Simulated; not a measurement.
# Plane spacings at the K(100) surface

A slab of five planes of K, cut to show its K(100) face. The atoms were relaxed with PBE. Deeper planes are drawn paler.

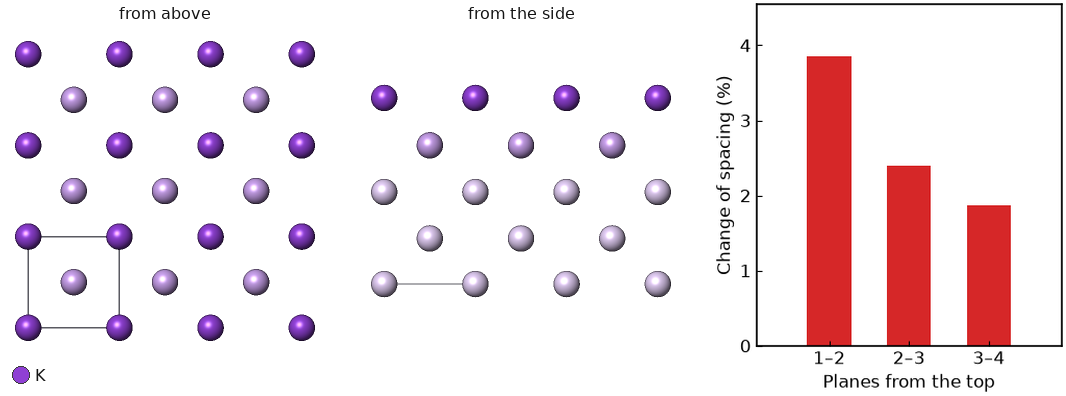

Before relaxing, all planes stood 2.615 Å apart, as in the crystal. The two lowest planes were held in place. The outermost spacing grows to 2.716 Å, by 3.9 %, and the one below it grows by 2.4 %. A surface atom has four nearest neighbours, an atom inside the crystal eight. The slab is thin and keeps the crystal's measured lattice constant in the plane, not the one that PBE would give, so the percentages describe this slab better than a thick crystal.

Cost of the run (relaxation of atoms, PBE, K, 5 atoms, k-mesh 6×6×1, cutoff 420 eV): 12 s of wall time on 4 threads of Arm Neoverse V2, shared host.
